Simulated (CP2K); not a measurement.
**C2HF3 (trifluoroethylene) at B3LYP/6-31G(d) (spherical functions)**

Aim: the vertical ionisation energy of C2HF3 (trifluoroethylene) at B3LYP/6-31G* (spherical functions), from 2 runs. 

Program for the calculation: CP2K 2026.2.

## Step 1: The structure to begin with

C2HF3 has 6 atoms, charge 0, and is taken as a singlet. As SMILES, `FC=C(F)F`. The coordinates come from a PBE0-D4/def2-TZVP relaxation.

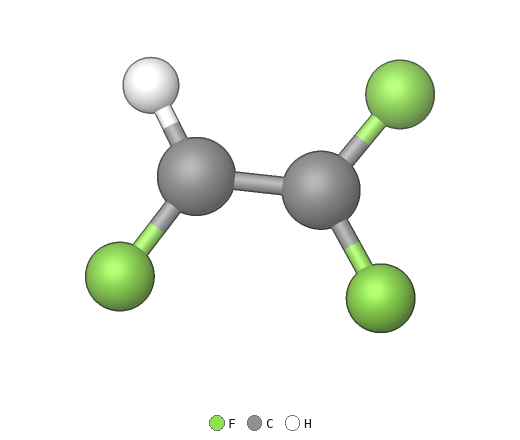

The structure, seen from a chosen angle (fluorine green, carbon grey, hydrogen white).

## Step 2: The energy at B3LYP/6-31G(d) (spherical functions)

File molecule.xyz:

```xyz
6

F     -0.886000    -0.775600     1.311900
C     -0.353300     0.181600     0.553600
C      0.342700    -0.121300    -0.526600
F      0.577800    -1.334100    -0.955300
F      0.885500     0.787000    -1.303100
H     -0.524600     1.198400     0.873400
```

File job.inp:

```
&GLOBAL
  PROJECT_NAME job
  RUN_TYPE ENERGY
  PRINT_LEVEL MEDIUM
&END GLOBAL

&FORCE_EVAL
  METHOD QUICKSTEP
  &DFT
    BASIS_SET_FILE_NAME ./6_31gs.basis
    POTENTIAL_FILE_NAME POTENTIAL
    &QS
      METHOD GAPW
      EPS_DEFAULT 1.0E-10
    &END QS
    &MGRID
      CUTOFF 280
      REL_CUTOFF 50
      NGRIDS 4
    &END MGRID
    &POISSON
      PERIODIC NONE
      POISSON_SOLVER MULTIPOLE
    &END POISSON
    &SCF
      SCF_GUESS ATOMIC
      EPS_SCF 1.0E-07
      MAX_SCF 80
      ADDED_MOS 10
      &DIAGONALIZATION
        ALGORITHM STANDARD
      &END DIAGONALIZATION
      &MIXING
        METHOD DIRECT_P_MIXING
        ALPHA 0.4
      &END MIXING
    &END SCF
    &XC
      &XC_FUNCTIONAL
        &HYB_GGA_XC_B3LYP
        &END HYB_GGA_XC_B3LYP
      &END XC_FUNCTIONAL
      &HF
        FRACTION 0.2
        &SCREENING
          EPS_SCHWARZ 1.0E-10
        &END SCREENING
        &MEMORY
          MAX_MEMORY 1050
        &END MEMORY
      &END HF
    &END XC
    &PRINT
      &MOMENTS
        PERIODIC F
        REFERENCE COM
        MAX_MOMENT 1
      &END MOMENTS
      &MO ON
        ENERGIES T
        OCCUPATION_NUMBERS T
        NDIGITS 6
        &EACH
          QS_SCF 0
        &END EACH
        ADD_LAST NUMERIC
      &END MO
      &LOWDIN ON
      &END LOWDIN
      &HIRSHFELD OFF
      &END HIRSHFELD
    &END PRINT
  &END DFT
  &SUBSYS
    &CELL
      ABC 8.8 9.5 9.6
      PERIODIC NONE
    &END CELL
    &TOPOLOGY
      COORD_FILE_NAME molecule.xyz
      COORD_FILE_FORMAT XYZ
      &CENTER_COORDINATES
      &END CENTER_COORDINATES
    &END TOPOLOGY
    &KIND F
      BASIS_SET 6-31Gs
      POTENTIAL ALL
      LEBEDEV_GRID 194
      RADIAL_GRID 100
    &END KIND
    &KIND C
      BASIS_SET 6-31Gs
      POTENTIAL ALL
      LEBEDEV_GRID 194
      RADIAL_GRID 100
    &END KIND
    &KIND H
      BASIS_SET 6-31Gs
      POTENTIAL ALL
      LEBEDEV_GRID 194
      RADIAL_GRID 100
    &END KIND
  &END SUBSYS
&END FORCE_EVAL
```

The run is started by

```
$ OMP_NUM_THREADS=1 cp2k.psmp -i job.inp -o job.out
```

Standard output:

```text
CP2K| version string:                                       CP2K version 2026.2
[...]
 GLOBAL| Method name                                                        CP2K
[...]
 GLOBAL| Run type                                                         ENERGY
[...]
 DFT| Spin restricted Kohn-Sham (RKS) calculation                            RKS
 DFT| Multiplicity                                                             1
[...]
 DFT| Charge                                                                   0
[...]
 FUNCTIONAL| HYB_GGA_XC_B3LYP:
[...]
 QS| Method:                                                                GAPW
[...]
 QS| Density cutoff [a.u.]:                                                140.0
[...]
 QS| Relative density cutoff [a.u.]:                                        25.0
[...]
                             - Atoms:                                          6
[...]
                             - Spherical basis functions:                     72
[...]
 Number of electrons:                                                         40
[...]
     1 P_Mix/Diag. 0.40E+00    2.5     0.56053871      -377.1848295175 -3.77E+02
[...]
    15 DIIS/Diag.  0.10E-06    1.0     0.00000007      -376.2678772245 -1.71E-13
  *** SCF run converged in    15 steps ***
[...]
  Overlap energy of the core charge distribution:               0.00000738343213
  Self energy of the core charge distribution:               -373.32613625136639
  Core Hamiltonian energy:                                    -27.95906772167857
  Hartree energy:                                              83.24876754765575
  Exchange-correlation energy:                                -12.03358746793001
  Hartree-Fock Exchange energy:                                -8.18681525538096
[...]
                     Mulliken Population Analysis
 #  Atom  Element  Kind  Atomic population                           Net charge
       1     F        1          9.281624                             -0.281624
       2     C        2          5.936656                              0.063344
       3     C        2          5.434324                              0.565676
       4     F        1          9.249353                             -0.249353
       5     F        1          9.258842                             -0.258842
       6     H        3          0.839200                              0.160800
 # Total charge                             40.000000                  0.000000
[...]
  Dipole moment [Debye]
    X= -0.4685397E-01 Y=  0.1101653E+01 Z=  0.1350199E+00  Total=      1.1108844
 ENERGY| Total FORCE_EVAL ( QS ) energy [hartree]           -376.267877224523204
[...]
```

Wall time 17 s (1 thread of Arm Neoverse V1, shared host); peak memory 0.49 GiB.

## Step 3: The doublet cation, same level

File qs.inp:

```
&GLOBAL
    PROJECT qs
    RUN_TYPE ENERGY
    PRINT_LEVEL MEDIUM
&END GLOBAL

&FORCE_EVAL
    METHOD Quickstep
    &DFT
        BASIS_SET_FILE_NAME ./6_31gs.basis
        POTENTIAL_FILE_NAME POTENTIAL
        CHARGE 1
        MULTIPLICITY 2
        LSD T
        ! Quickstep
        &QS
            METHOD GAPW
            EPS_DEFAULT 1.0E-10
        &END QS
        ! real-space grids
        &MGRID
            CUTOFF 280
            REL_CUTOFF 50
            NGRIDS 4
        &END MGRID
        ! cluster boundary conditions
        &POISSON
            PERIODIC NONE
            POISSON_SOLVER MULTIPOLE
        &END POISSON
        &SCF
            SCF_GUESS ATOMIC
            EPS_SCF 1.0E-06
            MAX_SCF 40
            &OT ON
                MINIMIZER DIIS
                PRECONDITIONER FULL_ALL
            &END OT
            &OUTER_SCF
                EPS_SCF 1.0E-06
                MAX_SCF 10
            &END OUTER_SCF
        &END SCF
        ! exchange and correlation
        &XC
            &XC_FUNCTIONAL
                &HYB_GGA_XC_B3LYP
                &END HYB_GGA_XC_B3LYP
            &END XC_FUNCTIONAL
            ! exact exchange
            &HF
                FRACTION 0.2
                &SCREENING
                    EPS_SCHWARZ 1.0E-10
                    SCREEN_ON_INITIAL_P F
                &END SCREENING
                &INTERACTION_POTENTIAL
                    POTENTIAL_TYPE COULOMB
                &END INTERACTION_POTENTIAL
                &MEMORY
                    MAX_MEMORY 1050
                &END MEMORY
            &END HF
        &END XC
        &PRINT
            &MOMENTS
                PERIODIC F
                REFERENCE COM
                MAX_MOMENT 1
            &END MOMENTS
            &MO_CUBES
                NLUMO 5
                NHOMO -1
                WRITE_CUBE F
            &END MO_CUBES
            &LOWDIN ON
            &END LOWDIN
            &HIRSHFELD OFF
            &END HIRSHFELD
        &END PRINT
    &END DFT
    ! structure
    &SUBSYS
        &CELL
            ABC [angstrom] 8.8 9.5 9.6
            PERIODIC NONE
        &END CELL
        &COORD
            UNIT bohr
            F     -1.6742973    -1.4656716     2.4791317
            C     -0.6676402     0.3431743     1.0461524
            C      0.6476091    -0.2292238    -0.9951298
            F      1.0918838    -2.5210836    -1.8052554
            F      1.6733525     1.4872145    -2.4625021
            H     -0.9913503     2.2646478     1.6504868
        &END COORD
        &TOPOLOGY
            &CENTER_COORDINATES
            &END CENTER_COORDINATES
        &END TOPOLOGY
        &KIND F
            BASIS_SET 6-31Gs
            POTENTIAL ALL
            LEBEDEV_GRID 194
            RADIAL_GRID 100
        &END KIND
        &KIND C
            BASIS_SET 6-31Gs
            POTENTIAL ALL
            LEBEDEV_GRID 194
            RADIAL_GRID 100
        &END KIND
        &KIND H
            BASIS_SET 6-31Gs
            POTENTIAL ALL
            LEBEDEV_GRID 194
            RADIAL_GRID 100
        &END KIND
    &END SUBSYS
&END FORCE_EVAL
```

The run is started by

```
$ OMP_NUM_THREADS=1 cp2k.psmp -i qs.inp > qs.out 2>&1
```

Standard output (excerpt; [...] marks lines left out):

```text
CP2K| version string:                                       CP2K version 2026.2
[...]
 GLOBAL| Method name                                                        CP2K
[...]
 GLOBAL| Run type                                                         ENERGY
[...]
 DFT| Spin unrestricted (spin-polarized) Kohn-Sham calculation               UKS
 DFT| Multiplicity                                                             2
[...]
 DFT| Charge                                                                   1
[...]
 FUNCTIONAL| HYB_GGA_XC_B3LYP:
[...]
 QS| Method:                                                                GAPW
[...]
 QS| Density cutoff [a.u.]:                                                140.0
[...]
 QS| Relative density cutoff [a.u.]:                                        25.0
[...]
                             - Atoms:                                          6
[...]
                             - Spherical basis functions:                     72
[...]
 Number of electrons:                                                         20
[...]
     1 OT DIIS     0.15E+00    3.3     0.26326467      -350.3434015636 -3.50E+02
[...]
    15 OT DIIS     0.15E+00    1.8     0.00000087      -375.9035464794 -1.06E-09
  *** SCF run converged in    15 steps ***
[...]
  Overlap energy of the core charge distribution:               0.00000738343322
  Self energy of the core charge distribution:               -373.32613625136639
  Core Hamiltonian energy:                                    -28.74201946031753
  Hartree energy:                                              84.16663070740094
  Exchange-correlation energy:                                -11.72709362925790
  Hartree-Fock Exchange energy:                                -8.09667178978914
[...]
                     Mulliken Population Analysis
 #  Atom  Element  Kind  Atomic population (alpha,beta) Net charge  Spin moment
       1     F        1         4.628482     4.487621    -0.116104     0.140861
       2     C        2         3.092033     2.642319     0.265648     0.449714
       3     C        2         2.752310     2.487834     0.759856     0.264477
       4     F        1         4.596849     4.513860    -0.110709     0.082989
[...]
  Dipole moment [Debye]
    X= -0.7015164E+00 Y=  0.2153676E+01 Z=  0.1194025E+01  Total=      2.5604966
[...]
 HOMO - LUMO gap [eV] :    5.704426
 ENERGY| Total FORCE_EVAL ( QS ) energy [hartree]           -375.903546479429963
[...]
```

It took 1.7 min on 1 thread of Arm Neoverse V1, shared host; peak memory 0.59 GiB.

## Step 4: Results

Level: B3LYP/6-31G* (spherical functions).

| quantity | value |
| --- | --- |
| singlet C2HF3: total energy | -376.26788 Eh |
| singlet C2HF3: dipole moment | 1.11 D |
| singlet C2HF3: HOMO energy | -6.83 eV |
| singlet C2HF3: LUMO energy | 0.90 eV |
| singlet C2HF3: HOMO–LUMO gap | 7.72 eV |
| doublet cation: total energy | -375.90355 Eh |
| doublet cation: HOMO energy (highest over α and β) | -16.07 eV |
| doublet cation: LUMO energy (lowest over α and β) | -12.99 eV |
| doublet cation: ⟨S²⟩ | 0.751 |
| vertical ionisation energy (to the doublet cation) | 9.914 eV |

Removing an electron at fixed nuclei costs 9.91 eV (957 kJ/mol). The negative HOMO energy of the first species, 6.83 eV, lies 3.09 eV below that difference.
